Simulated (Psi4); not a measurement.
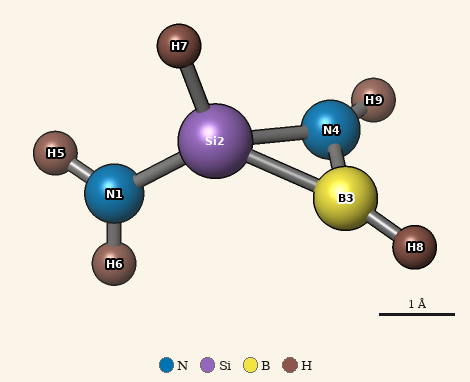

The structure (ball-and-stick view, seen at a tilt; atoms are numbered from 1 in the order of the input). Bond lengths as drawn: B–H 1.19 Å, B–N 1.39 Å, B–Si 1.91 Å, H–N 1.01 Å, H–Si 1.48 Å and N–Si 1.70 to 1.75 Å.

# Energy and gradient calculation of BSiN₂H₅ (charge +1)

The run: energy and gradient calculation of BSiN₂H₅, charge +1, multiplicity 2. Method and program: B3LYP/6-31G*, UKS (Psi4 1.11).

The geometry is that of the parent species in another charge or spin state. The geometry comes from this level: PBE0-D4/def2-TZVP.

## The program's output
```
Psi4 1.11 release

gradient() will perform analytic gradient computation.

   => Loading Basis Set <=

    Name: 6-31G*
    Role: ORBITAL
    Keyword: BASIS

         ---------------------------------------------------------
                                   SCF
                              UKS Reference
                        1 Threads,   2098 MiB Core
         ---------------------------------------------------------

  ==> Geometry <==

    Molecular point group: c1
    Full point group: C1

    Geometry (in Bohr), charge = 1, multiplicity = 2:

       Center              X                  Y                   Z               Mass
    ------------   -----------------  -----------------  -----------------  -----------------
         N           -1.205267320000     3.001074060000     0.412338240000    14.003074004430
         SI           0.489250090000     0.331646930000     1.002499710000    27.976926534650
         B           -0.442006940000    -3.072316730000     0.208247820000    11.009305360000
         N            1.229266840000    -1.836057900000    -1.395373770000    14.003074004430
         H           -0.418196390000     4.730551410000     0.402322690000     1.007825032230
         H           -2.951374260000     2.980665020000    -0.335048440000     1.007825032230
         H            2.723473290000     1.173330950000     2.466470540000     1.007825032230
         H           -1.400853980000    -5.106795880000     0.216184670000     1.007825032230
         H            2.142949430000    -2.289592170000    -3.010144740000     1.007825032230

  Running in c1 symmetry.

  Rotational constants: A =      0.51883  B =      0.13939  C =      0.13805 [cm^-1]
  Rotational constants: A =  15554.16492  B =   4178.75706  C =   4138.63699 [MHz]
  Nuclear repulsion =  149.962674471596983

  Charge       = 1
  Multiplicity = 2
  Electrons    = 37
  Nalpha       = 19
  Nbeta        = 18

  ==> Algorithm <==

  SCF Algorithm Type is PK.
  DIIS enabled.
  MOM disabled.
  Fractional occupation disabled.
  Guess Type is SAD.
  Energy threshold   = 1.00e-09
  Density threshold  = 1.00e-08
  Integral threshold = 1.00e-12

  ==> Primary Basis <==

  Basis Set: 6-31G*
    Blend: 6-31G*
    Number of shells: 36
    Number of basis functions: 74
    Number of Cartesian functions: 74
    Spherical Harmonics?: false
    Max angular momentum: 2

  ==> DFT Potential <==

   => LibXC <=

    Version 7.1.2

   => Composite Functional: B3LYP <=

    B3LYP Hyb-GGA Exchange-Correlation Functional

    Deriv               =              1
    GGA                 =           TRUE
    Meta                =          FALSE

    Exchange Hybrid     =           TRUE
    MP2 Hybrid          =          FALSE

   => Exchange Functionals <=

    0.0800   Slater exchange
    0.7200         Becke 88

   => Exact (HF) Exchange <=

    0.2000               HF

   => Correlation Functionals <=

    0.1900   Vosko, Wilk & Nusair (VWN5_RPA)
    0.8100   Lee, Yang & Parr

   => LibXC Density Thresholds  <==

    XC_HYB_GGA_XC_B3LYP:  1.00E-15

   => Molecular Quadrature <=

    Radial Scheme          =       TREUTLER
    Pruning Scheme         =           NONE
    Nuclear Scheme         =       TREUTLER

    Blocking Scheme        =         OCTREE
    BS radius alpha        =              1
    Pruning alpha          =              1
    Radial Points          =             99
    Spherical Points       =            590
    Total Points           =         499461
    Total Blocks           =           3496
    Max Points             =            256
    Max Functions          =             73
    Weights Tolerance      =       1.00E-15

  ==> Integral Setup <==

  Using in-core PK algorithm.
   Calculation information:
      Number of atoms:                   9
      Number of AO shells:              36
      Number of primitives:             92
      Number of atomic orbitals:        74
      Number of basis functions:        74

      Integral cutoff                 1.00e-12
      Number of threads:                 1

  Performing in-core PK
  Using 7703400 doubles for integral storage.
  We computed 211031 shell quartets total.
  Whereas there are 222111 unique shell quartets.

  ==> DiskJK: Disk-Based J/K Matrices <==

    J tasked:                  Yes
    K tasked:                  Yes
    wK tasked:                  No
    Memory [MiB]:              674
    Schwarz Cutoff:          1E-12

  Cached 100.0% of DFT collocation blocks in 0.878 [GiB].

  Minimum eigenvalue in the overlap matrix is 6.6952904506E-03.
  Reciprocal condition number of the overlap matrix is 9.6301551607E-04.
    Using symmetric orthogonalization.

  ==> Pre-Iterations <==

  SCF Guess: Superposition of Atomic Densities via on-the-fly atomic UHF (no occupation information).

   -------------------------
    Irrep   Nso     Nmo
   -------------------------
     A         74      74
   -------------------------
    Total      74      74
   -------------------------

  ==> Iterations <==

                        Total Energy        Delta E     RMS |[F,P]|

   @UKS iter SAD:  -426.42435551407237   -4.26424e+02   0.00000e+00
   @UKS iter   1:  -426.20262202212479    2.21733e-01   1.24035e-02 DIIS/ADIIS
   @UKS iter   2:  -425.23540604977984    9.67216e-01   2.11304e-02 DIIS/ADIIS
   @UKS iter   3:  -426.52575021185919   -1.29034e+00   2.88092e-03 DIIS/ADIIS
   @UKS iter   4:  -426.54843956374185   -2.26894e-02   2.18870e-03 DIIS/ADIIS
   @UKS iter   5:  -426.56043473295318   -1.19952e-02   9.99884e-04 DIIS/ADIIS
   @UKS iter   6:  -426.56294149828290   -2.50677e-03   3.54139e-04 DIIS/ADIIS
   @UKS iter   7:  -426.56329166419420   -3.50166e-04   1.54088e-04 DIIS/ADIIS
   @UKS iter   8:  -426.56337822472528   -8.65605e-05   5.82719e-05 DIIS
   @UKS iter   9:  -426.56339224511555   -1.40204e-05   1.98101e-05 DIIS
   @UKS iter  10:  -426.56339383683587   -1.59172e-06   6.83662e-06 DIIS
   @UKS iter  11:  -426.56339402886425   -1.92028e-07   1.88138e-06 DIIS
   @UKS iter  12:  -426.56339404864514   -1.97809e-08   3.10848e-07 DIIS
   @UKS iter  13:  -426.56339404958607   -9.40929e-10   1.12064e-07 DIIS
   @UKS iter  14:  -426.56339404979389   -2.07820e-10   4.44306e-08 DIIS
   @UKS iter  15:  -426.56339404982123   -2.73417e-11   2.97539e-08 DIIS
   @UKS iter  16:  -426.56339404982566   -4.43379e-12   9.29588e-09 DIIS
  Energy and wave function converged.

  ==> Post-Iterations <==

   Electrons on quadrature grid:
      Nalpha   =   19.0000001192 ; deviation = 1.192e-07
      Nbeta    =   18.0000000981 ; deviation = 9.808e-08
      Ntotal   =   37.0000002173 ; deviation = 2.173e-07

   @Spin Contamination Metric:   7.654937151E-03
   @S^2 Expected:                7.500000000E-01
   @S^2 Observed:                7.576549372E-01
   @S   Expected:                5.000000000E-01
   @S   Observed:                5.000000000E-01

    Orbital Energies [Eh]
    ---------------------

    Alpha Occupied:

       1A    -66.395871     2A    -14.577830     3A    -14.574808
       4A     -7.008254     5A     -5.541696     6A     -3.901981
       7A     -3.900900     8A     -3.898332     9A     -1.115036
      10A     -1.093084    11A     -0.826838    12A     -0.738672
      13A     -0.729138    14A     -0.666633    15A     -0.613925
      16A     -0.580488    17A     -0.535002    18A     -0.531815
      19A     -0.501792

    Alpha Virtual:

      20A     -0.229888    21A     -0.187691    22A     -0.143959
      23A     -0.120387    24A     -0.078616    25A     -0.070962
      26A     -0.043548    27A     -0.030204    28A     -0.029202
      29A      0.013896    30A      0.041692    31A      0.076642
      32A      0.114083    33A      0.178978    34A      0.272661
      35A      0.297649    36A      0.305684    37A      0.352357
      38A      0.446203    39A      0.459600    40A      0.468571
      41A      0.501374    42A      0.527301    43A      0.564706
      44A      0.577741    45A      0.647697    46A      0.674014
      47A      0.688143    48A      0.718855    49A      0.723674
      50A      0.802726    51A      0.861076    52A      0.891504
      53A      0.911835    54A      0.944517    55A      1.020367
      56A      1.072250    57A      1.232281    58A      1.379472
      59A      1.432888    60A      1.514615    61A      1.561984
      62A      1.636692    63A      1.691181    64A      1.912051
      65A      1.941361    66A      1.971663    67A      2.124169
      68A      2.198922    69A      2.294941    70A      2.437212
      71A      2.779894    72A      3.249784    73A      3.461372
      74A      3.583441

    Beta Occupied:

       1A    -66.395143     2A    -14.571429     3A    -14.570947
       4A     -7.004953     5A     -5.540798     6A     -3.900823
       7A     -3.899545     8A     -3.897479     9A     -1.102381
      10A     -1.077127    11A     -0.808649    12A     -0.733835
      13A     -0.723055    14A     -0.652292    15A     -0.606296
      16A     -0.567073    17A     -0.528566    18A     -0.492306

    Beta Virtual:

      19A     -0.404694    20A     -0.220586    21A     -0.170309
      22A     -0.139417    23A     -0.113133    24A     -0.071400
      25A     -0.068203    26A     -0.040034    27A     -0.026070
      28A     -0.023131    29A      0.019417    30A      0.047622
      31A      0.078361    32A      0.119169    33A      0.186661
      34A      0.276424    35A      0.303407    36A      0.312315
      37A      0.362160    38A      0.455208    39A      0.467117
      40A      0.480841    41A      0.508533    42A      0.539512
      43A      0.580568    44A      0.585540    45A      0.658295
      46A      0.679361    47A      0.695150    48A      0.725594
      49A      0.732431    50A      0.811944    51A      0.868255
      52A      0.896551    53A      0.921864    54A      0.951836
      55A      1.025048    56A      1.084591    57A      1.248344
      58A      1.394824    59A      1.453352    60A      1.530016
      61A      1.571883    62A      1.648072    63A      1.705572
      64A      1.930265    65A      1.944427    66A      1.980503
      67A      2.133835    68A      2.204438    69A      2.304587
      70A      2.443766    71A      2.783806    72A      3.257854
      73A      3.474637    74A      3.589531

    Final Occupation by Irrep:
              A
    DOCC [    18 ]
    SOCC [     1 ]
    NA   [    19 ]
    NB   [    18 ]

  @UKS Final Energy:  -426.56339404982566

   => Energetics <=

    Nuclear Repulsion Energy =            149.9626744715969835
    One-Electron Energy =                -874.8893309999908752
    Two-Electron Energy =                 331.0034279758771163
    DFT Exchange-Correlation Energy =     -32.6401654973088853
    Empirical Dispersion Energy =           0.0000000000000000
    VV10 Nonlocal Energy =                  0.0000000000000000
    Total Energy =                       -426.5633940498256607

  UHF NO Occupations:
  HONO-2 :   17  A 1.9997410
  HONO-1 :   18  A 1.9968188
  HONO-0 :   19  A 1.0000000
  LUNO+0 :   20  A 0.0031812
  LUNO+1 :   21  A 0.0002590
  LUNO+2 :   22  A 0.0001285
  LUNO+3 :   23  A 0.0000917

Computation Completed

Properties will be evaluated at   0.000000,   0.000000,   0.000000 [a0]

Properties computed using the SCF density matrix

 Multipole Moments:

 ------------------------------------------------------------------------------------
     Multipole            Electronic (a.u.)      Nuclear  (a.u.)        Total (a.u.)
 ------------------------------------------------------------------------------------

 L = 1.  Multiply by 2.5417464519 to convert [e a0] to [Debye]
 Dipole X            :         -5.0247218            4.9034613           -0.1212605
 Dipole Y            :          1.2826273           -1.0752542            0.2073731
 Dipole Z            :         -8.1352777            7.9347710           -0.2005067
 Magnitude           :                                                    0.3129067

 ------------------------------------------------------------------------------------

	total time  =         35 seconds =       0.58 minutes

         ------------------------------------------------------------
                                   SCF GRAD
         ------------------------------------------------------------

  ==> Geometry <==

    Molecular point group: c1
    Full point group: C1

    Geometry (in Bohr), charge = 1, multiplicity = 2:

       Center              X                  Y                   Z               Mass
    ------------   -----------------  -----------------  -----------------  -----------------
         N           -1.205267320000     3.001074060000     0.412338240000    14.003074004430
         SI           0.489250090000     0.331646930000     1.002499710000    27.976926534650
         B           -0.442006940000    -3.072316730000     0.208247820000    11.009305360000
         N            1.229266840000    -1.836057900000    -1.395373770000    14.003074004430
         H           -0.418196390000     4.730551410000     0.402322690000     1.007825032230
         H           -2.951374260000     2.980665020000    -0.335048440000     1.007825032230
         H            2.723473290000     1.173330950000     2.466470540000     1.007825032230
         H           -1.400853980000    -5.106795880000     0.216184670000     1.007825032230
         H            2.142949430000    -2.289592170000    -3.010144740000     1.007825032230

  Nuclear repulsion =  149.962674471596983

  ==> Basis Set <==

  Basis Set: 6-31G*
    Blend: 6-31G*
    Number of shells: 36
    Number of basis functions: 74
    Number of Cartesian functions: 74
    Spherical Harmonics?: false
    Max angular momentum: 2

  ==> DirectJKGrad: Integral-Direct SCF Gradients <==

    Gradient:                    1
    J tasked:                  Yes
    K tasked:                  Yes
    wK tasked:                  No
    Integrals threads:           1
    Schwarz Cutoff:          1E-12

  ==> DFT Potential <==

   => LibXC <=

    Version 7.1.2

   => Composite Functional: B3LYP <=

    B3LYP Hyb-GGA Exchange-Correlation Functional

    Deriv               =              1
    GGA                 =           TRUE
    Meta                =          FALSE

    Exchange Hybrid     =           TRUE
    MP2 Hybrid          =          FALSE

   => Exchange Functionals <=

    0.0800   Slater exchange
    0.7200         Becke 88

   => Exact (HF) Exchange <=

    0.2000               HF

   => Correlation Functionals <=

    0.1900   Vosko, Wilk & Nusair (VWN5_RPA)
    0.8100   Lee, Yang & Parr

   => LibXC Density Thresholds  <==

    XC_HYB_GGA_XC_B3LYP:  1.00E-15

   => Molecular Quadrature <=

    Radial Scheme          =       TREUTLER
    Pruning Scheme         =           NONE
    Nuclear Scheme         =       TREUTLER

    Blocking Scheme        =         OCTREE
    BS radius alpha        =              1
    Pruning alpha          =              1
    Radial Points          =             99
    Spherical Points       =            590
    Total Points           =         499461
    Total Blocks           =           3496
    Max Points             =            256
    Max Functions          =             73
    Weights Tolerance      =       1.00E-15

  -Total Gradient:
     Atom            X                  Y                   Z
    ------   -----------------  -----------------  -----------------
       1        0.003400133034     0.017091329215     0.010098262065
       2       -0.040764417757    -0.056958821559    -0.010781292005
       3       -0.016659318889     0.036795923737     0.052403940699
       4        0.041441145858     0.023222926737    -0.042468527700
       5       -0.002629367894    -0.012496549799    -0.011862183354
       6        0.010260716579    -0.002387295670     0.007783669756
       7        0.005064809722     0.005590296411    -0.001377993892
       8        0.004791370615    -0.004116109794    -0.012901003297
       9       -0.004898750987    -0.006742698090     0.009111004944

	total time  =          7 seconds =       0.12 minutes
```

This output came from the following input.

## Input (job.py)
```python
import psi4

psi4.set_memory('2200 MB')
psi4.set_num_threads(1)
psi4.set_output_file('bh5n2si.out', False)

geom = psi4.geometry("""
1 2
N     -1.20526732     3.00107406     0.41233824
Si     0.48925009     0.33164693     1.00249971
B     -0.44200694    -3.07231673     0.20824782
N      1.22926684    -1.83605790    -1.39537377
H     -0.41819639     4.73055141     0.40232269
H     -2.95137426     2.98066502    -0.33504844
H      2.72347329     1.17333095     2.46647054
H     -1.40085398    -5.10679588     0.21618467
H      2.14294943    -2.28959217    -3.01014474
units au
symmetry c1
no_reorient
no_com
""")

options = {'reference': 'uks', 'puream': False, 'e_convergence': 1e-09, 'd_convergence': 1e-08, 'scf_type': 'pk', 'dft_radial_points': 99, 'dft_spherical_points': 590, 'maxiter': 100}
psi4.set_options(options)

energy_value, wavefunction = psi4.gradient("b3lyp/6-31G*", return_wfn=True)
print('gradient / Eh bohr^-1')
print(energy_value.np.round(6))
print(f'energy = {wavefunction.energy():.10f} Eh')
for k, v in sorted(psi4.core.scalar_variables().items()):
    print(f'{k:45s} {v:18.10f}')
```

Command:
```bash
python job.py
```

## Results in brief

- outcome: converged
- total energy: −426.563394 hartree
- basis functions: 74
- largest force: 3.644 eV/Å
- ⟨S²⟩: 0.758
- hardware: 1 thread of Intel Xeon @ 2.50GHz (Skylake/Cascade Lake), 32 GiB of memory available, shared host
- wall time: 44 s
- peak memory: 1.2 GiB
